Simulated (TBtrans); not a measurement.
# Eigenchannels: benzenediamine-14 between two carbon chains

The transmission of benzenediamine-14 between two carbon chains is taken apart here into eigenchannels, independent ways through the junction (PBE in SIESTA and TBtrans, DZP basis). They are numbered by size at each energy, so that one number can stand for different waves at different energies. The atoms stand where they were built, without relaxation. Both spins are treated alike.

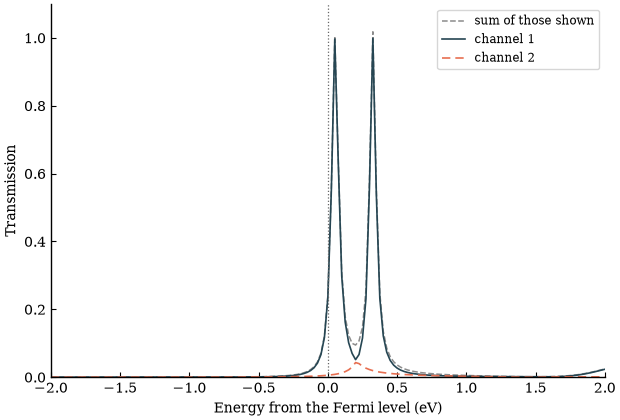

At the Fermi level channel 1, channel 2 and channel 3 pass 0.24, 0.01 and 0.00 of an electron wave for each spin; at low temperature practically all the current takes one of them. The leads are straight, evenly spaced chains, which a free chain of such atoms needn't be.

Values given without a source come from calculations.

The run (TBtrans, transmission, PBE, H4C11N, 32 atoms, k-mesh 1×1×2, basis DZP, transverse mesh 1×1) took 8.8 s on 1 thread of Intel Xeon Platinum 8559C (Emerald Rapids), shared host. The earlier runs whose files it reads are not counted.
